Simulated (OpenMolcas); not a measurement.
Single-point calculation of AlH₃

The run: single-point calculation of AlH₃. Method and program: HF/pcseg-0, UHF (OpenMolcas 26.06).

A bond length was changed on purpose from its optimised value.

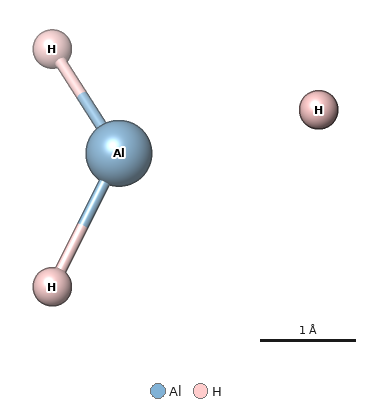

The input geometry (ball-and-stick view, seen at a tilt). Sticks mark near contacts. Bond lengths as drawn: Al–H 1.59 Å.

Input
```
&GATEWAY
 BasLib = $CurrDir
 Coord
 4
 angstrom
 Al       0.690918       0.393781      -0.060197
 H        1.310418       1.079481       1.228503
 H       -1.340800      -0.832000       0.105100
 H        1.426618       0.524281      -1.458997
 Basis = pcseg-0
 Group = NoSym

&SEWARD

&SCF
 UHF
 Thresholds = 1e-10 1e-07 1e-07 1e-05
 Scramble = 0.25
 PrOrbitals = 1 1
```

Hardware: 1 thread of Arm Neoverse V1, 24 GiB of memory available, shared host.

Command:
```bash
export MOLCAS_MEM=1860
pymolcas run.input > run.log
```

The program's output
```
--- Start Module: gateway ---

                                              &GATEWAY

                       available to each process: 1.9 GB of memory, 1 thread

 Basis Set     1 Label: AL.PCSEG-0
 Basis set is read from library:.
 basistype.tbl is not found

 Basis Set     2 Label: H.PCSEG-0
 Basis set is read from library:.
 basistype.tbl is not found

++    Symmetry information:
      ---------------------

                    Character Table for C1

                             E
                    a        1  x, y, xy, Rz, z, xz, Ry, yz, Rx, I
--

++    Basis set information:
      ----------------------

      Basis set label: AL.PCSEG-0.........

      Electronic valence basis set:
      ------------------
      Associated Effective Charge  13.000000 au
      Associated Actual Charge     13.000000 au
      Nuclear Model: Point charge

      Shell  nPrim  nBasis  Cartesian Spherical Contaminant
         s       9       4        X
         p       6       3        X

      Basis set label: H.PCSEG-0.........

      Electronic valence basis set:
      ------------------
      Associated Effective Charge   1.000000 au
      Associated Actual Charge      1.000000 au
      Nuclear Model: Point charge

      Shell  nPrim  nBasis  Cartesian Spherical Contaminant
         s       3       2        X
--

++    Molecular structure info:
      -------------------------

                    ************************************************
                    **** Cartesian Coordinates / bohr, angstrom ****
                    ************************************************

     Center  Label                x              y              z                     x              y              z
        1      AL1              1.305646       0.744138      -0.113756              0.690918       0.393781      -0.060197
        2      H2               2.476331       2.039923       2.321534              1.310418       1.079481       1.228503
        3      H3              -2.533745      -1.572252       0.198610             -1.340800      -0.832000       0.105100
        4      H4               2.695917       0.990748      -2.757105              1.426618       0.524281      -1.458997

                    ***************************************
                    *    InterNuclear Distances / bohr    *
                    ***************************************

               1 AL1           2 H2            3 H3            4 H4
    1 AL1      0.000000
    2 H2       2.996698        0.000000
    3 H3       4.494903        6.531116        0.000000
    4 H4       2.996826        5.190526        6.531048        0.000000

                    *******************************************
                    *    InterNuclear Distances / angstrom    *
                    *******************************************

               1 AL1           2 H2            3 H3            4 H4
    1 AL1      0.000000
    2 H2       1.585784        0.000000
    3 H3       2.378600        3.456118        0.000000
    4 H4       1.585852        2.746708        3.456082        0.000000

                    **************************************
                    *    Valence Bond Angles / degree    *
                    **************************************
                          Atom centers                 Phi
                      2 H2       1 AL1      4 H4       120.00
--

            Nuclear Potential Energy             12.06708199 au

--- Stop Module: gateway /rc=_RC_ALL_IS_WELL_ ---

--- Start Module: seward ---

                                              &SEWARD

                       available to each process: 1.9 GB of memory, 1 thread

               SEWARD will generate:
                  Multipole Moment integrals up to order  2
                  Kinetic Energy integrals
                  Nuclear Attraction integrals (point charge)
                  One-Electron Hamiltonian integrals
                  Velocity integrals
                  Orbital angular momentum around (  1.2627   0.7181  -0.1103 )
                  Velocity quadrupole around (  1.2627   0.7181  -0.1103 )
                  Two-Electron Repulsion integrals

                   Integrals are discarded if absolute value <: 1.00E-14
                   Integral cutoff threshold is set to       <: 1.00E-16

            Nuclear Potential Energy             12.06708199 au

      Basis set specifications :
      Symmetry species         a
      Basis functions           19

--- Stop Module: seward /rc=_RC_ALL_IS_WELL_ ---

--- Start Module: scf ---

                                                &SCF

                       available to each process: 1.9 GB of memory, 1 thread

++    Input section:
      --------------

      Header of the integral files:

      Cartesian coordinates in angstrom:
      -----------------------------------------------------
      No.  Label        X            Y            Z
      -----------------------------------------------------
       1   AL1        0.69091800   0.39378100  -0.06019700
       2   H2         1.31041800   1.07948100   1.22850300
       3   H3        -1.34080000  -0.83200000   0.10510000
       4   H4         1.42661800   0.52428100  -1.45899700
      -----------------------------------------------------
      Nuclear repulsion energy =   12.06708199
--

++    Orbital specifications:
      -----------------------

      Symmetry species               1
                                     a
      Frozen orbitals                0
      Occupied orbitals alpha        8
      Occupied orbitals beta         8
      Secondary orbitals alpha      11
      Secondary orbitals beta       11
      Deleted orbitals               0
      Total number of orbitals      19
      Number of basis functions     19
--

      Molecular charge                           0.000

++    Optimization specifications:
      ----------------------------

      SCF Algorithm: Conventional USCF
      D(i)-D(i-1) density differences are used
      Number of density matrices in core                 5
      Maximum number of NDDO SCF iterations            400
      Maximum number of HF SCF iterations              400
      Threshold for SCF energy change             1.00E-10
      Threshold for density matrix                1.00E-07
      Threshold for Fock matrix                   1.00E-07
      Threshold for linear dependence             1.00E-09
      Threshold at which DIIS is turned on        1.50E-01
      Maximum depth in the DIIS procedure                5
      Maximum depth in the BFGS Hessian update          30
      Threshold at which QNR/C2DIIS is turned on  7.50E-02
      Threshold for Norm(delta) (QNR/C2DIIS)      1.00E-05
      All orbitals punched on: UHFORB
--

      Input vectors read from INPORB
      Orbital file label: *Guess orbitals
      Start orbitals are scrambled in order to introduce symmetry breaking

++ Convergence information
                               UHF SCF        iterations: Energy and convergence statistics

Iter     Tot. SCF        One-elec.       Two-elec.     Energy      Max Dij or  Max Fij      DNorm      TNorm      AccCon     Time
         Energy          Energy          Energy        Change      Delta Norm                                                in Sec.
   1  -243.097553799  -359.628739451   104.464103663   0.00E+00    5.64E-01*   1.34E-01*    5.36E+00   5.08E+01   None         0.
   2  -241.942283968  -361.878576900   107.869210943   1.16E+00*   4.00E-01*   3.80E-01*    1.17E+01   5.18E+01   EDIIS        0.
   3  -243.232014602  -361.599823314   106.300726723  -1.29E+00*   7.05E-02*   1.35E-02*    1.02E+00   5.13E+01   EDIIS        0.
   4  -243.234272057  -361.315785096   106.014431050  -2.26E-03*   3.64E-02*   7.83E-03*    1.55E-01   5.12E+01   c2DIIS       0.
   5  -243.234668611  -361.340515208   106.038764608  -3.97E-04*   2.61E-02*   4.08E-03*    5.44E-02   5.12E+01   QNRc2DIIS    0.
   6  -243.234773423  -361.334272779   106.032417366  -1.05E-04*   3.97E-02*   2.44E-03*    2.58E-02   5.12E+01   QNRc2DIIS    0.
   7  -243.234833672  -361.335665219   106.033749558  -6.02E-05*   2.32E-03*   1.54E-04*    3.74E-02   5.12E+01   QNRc2DIIS    0.
   8  -243.234834178  -361.334051049   106.032134881  -5.06E-07*   6.36E-04*   7.26E-05*    4.52E-03   5.12E+01   QNRc2DIIS    0.
   9  -243.234834232  -361.334883323   106.032967102  -5.39E-08*   2.50E-03*   5.91E-05*    7.74E-04   5.12E+01   QNRc2DIIS    0.
  10  -243.234834417  -361.335467794   106.033551388  -1.85E-07*   1.18E-02*   8.98E-05*    2.79E-03   5.12E+01   QNRc2DIIS    0.
  11  -243.234835087  -361.337437542   106.035520466  -6.71E-07*   2.76E-02*   2.33E-04*    1.32E-02   5.12E+01   QNRc2DIIS    0.
  12  -243.234833816  -361.334411669   106.032495864   1.27E-06*   3.16E-03*   3.43E-05*    3.12E-02   5.12E+01   QNRc2DIIS    0.
  13  -243.234833798  -361.334801070   106.032885282   1.80E-08*   4.50E-05*   4.69E-06*    3.57E-03   5.12E+01   QNRc2DIIS    0.
  14  -243.234833798  -361.334844571   106.032928784  -5.15E-10*   1.64E-05*   2.98E-06*    6.71E-05   5.12E+01   QNRc2DIIS    0.
  15  -243.234833799  -361.334846403   106.032930615  -1.02E-10*   9.40E-05*   2.54E-06*    2.30E-05   5.12E+01   QNRc2DIIS    0.
  16  -243.234833799  -361.334850850   106.032935062  -3.17E-10*   6.09E-06    3.52E-07*    1.37E-04   5.12E+01   QNRc2DIIS    0.
  17  -243.234833799  -361.334850081   106.032934292  -3.04E-12    2.45E-06    2.04E-07*    8.04E-06   5.12E+01   QNRc2DIIS    0.
  18  -243.234833799  -361.334850372   106.032934584  -7.96E-13    2.07E-06    8.95E-08     3.48E-06   5.12E+01   QNRc2DIIS    0.

       Convergence after  18 Iterations
--

 *****************************************************************************************************************************
 *                                             SCF/KS-DFT Program, Final results                                             *
 *                                                       Final Results                                                       *
 *****************************************************************************************************************************

::    Total SCF energy                               -243.2348337989
      One-electron energy                            -361.3348503717
      Two-electron energy                             106.0329345835
      Nuclear repulsion energy                         12.0670819894
      Kinetic energy (interpolated)                   243.4113244046
      Virial theorem                                    0.9992749285
      Total spin, S(S+1)                                0.0000000000
      Total spin, S                                     0.0000000000
      Max non-diagonal density matrix element           0.0000009509
      Max non-diagonal Fock matrix element              0.0000001390

      All orbitals with orbital energies smaller than  E(LUMO)+0.5 are printed

++    Molecular orbitals:
      -------------------

      Title: UHF orbitals (alpha)

      Molecular orbitals for symmetry species 1: a

          Orbital            1         2         3         4         5         6         7         8         9        10
          Energy          -58.4974   -4.8886   -3.2869   -3.2865   -3.2850   -0.5787   -0.4537   -0.3577    0.0161    0.0665
          Occ. No.          1.0000    1.0000    1.0000    1.0000    1.0000    1.0000    1.0000    1.0000    0.0000    0.0000

          Orbital           11        12        13
          Energy            0.1578    0.1767    0.2382
          Occ. No.          0.0000    0.0000    0.0000

--

      All orbitals with orbital energies smaller than  E(LUMO)+0.5 are printed

++    Molecular orbitals:
      -------------------

      Title: UHF orbitals (beta)

      Molecular orbitals for symmetry species 1: a

          Orbital            1         2         3         4         5         6         7         8         9        10
          Energy          -58.4974   -4.8886   -3.2869   -3.2865   -3.2850   -0.5787   -0.4537   -0.3577    0.0161    0.0665
          Occ. No.          1.0000    1.0000    1.0000    1.0000    1.0000    1.0000    1.0000    1.0000    0.0000    0.0000

          Orbital           11        12        13
          Energy            0.1578    0.1767    0.2382
          Occ. No.          0.0000    0.0000    0.0000

--

++    Molecular charges:
      ------------------

      Mulliken charges per centre and basis function type
      ---------------------------------------------------

                            AL1                     H2                      H3                      H4
                     alpha        beta       alpha        beta       alpha        beta       alpha        beta
      1s           2.5088      2.5088      0.6598      0.6598      0.6209      0.6209      0.6598      0.6598
      2px          1.2096      1.2096      0.0000      0.0000      0.0000      0.0000      0.0000      0.0000
      2pz          1.2544      1.2544      0.0000      0.0000      0.0000      0.0000      0.0000      0.0000
      2py          1.0868      1.0868      0.0000      0.0000      0.0000      0.0000      0.0000      0.0000
      Total        6.0596      6.0596      0.6598      0.6598      0.6209      0.6209      0.6598      0.6598
      Total             12.1192                  1.3195                  1.2417                  1.3195

      Charge            0.8808                 -0.3195                 -0.2417                 -0.3195

      Total electronic charge=   16.000000

      Total            charge=   -0.000000
--

++    Molecular orbitals:
      -------------------

      Title: Natural orbitals

      Molecular orbitals for symmetry species 1: a

          Orbital            1         2         3         4         5         6         7         8         9        10
          Energy          -58.4974   -4.7223   -3.2882   -3.2865   -3.2850   -0.5982   -0.5503   -0.4067    0.0161    0.0665
          Occ. No.          2.0000    2.0000    2.0000    2.0000    2.0000    2.0000    2.0000    2.0000    0.0000    0.0000

          Orbital           11        12        13        14        15        16        17        18        19
          Energy            0.1578    0.1767    0.2382    0.6497    0.7373    0.7398    0.9302    0.9990    1.0243
          Occ. No.          0.0000    0.0000    0.0000    0.0000    0.0000    0.0000    0.0000    0.0000    0.0000

--

++    Molecular properties:
      ---------------------

      Charge (e):
                      =   -0.0000
      Dipole Moment (debye):
      Origin of the operator (angstrom)=    0.6682    0.3800   -0.0583
                   X=  1.3893E+00               Y=  8.4076E-01               Z= -1.1329E-01           Total=  1.6279E+00
      Quadrupole Moment (debye*angstrom):
      Origin of the operator (angstrom)=    0.6682    0.3800   -0.0583
                  XX= -2.1763E+01              XY= -5.0979E+00              XZ=  1.0364E+00              YY= -1.6630E+01
                  YZ= -1.2014E+00              ZZ= -2.1085E+01
      In traceless form (debye*angstrom)
                  XX= -2.9055E+00              XY= -7.6468E+00              XZ=  1.5546E+00              YY=  4.7940E+00
                  YZ= -1.8020E+00              ZZ= -1.8885E+00
--

--- Stop Module: scf /rc=_RC_ALL_IS_WELL_ ---

.##################.
.# Happy landing! #.
.##################.

    Timing: Wall=1.58 User=1.23 System=0.34
```

Key numbers

| quantity | value |
| --- | --- |
| outcome | converged |
| total energy | −243.234834 hartree |
| basis functions | 19 |
| HOMO | −9.73 eV |
| LUMO | 0.44 eV |
| dipole moment | 1.63 debye |
| wall time | 1.8 s |
| peak memory | 0.37 GiB |

Notes

The record of the run, not the program, notes: the Hartree-Fock reference is not the lowest state of its kind.
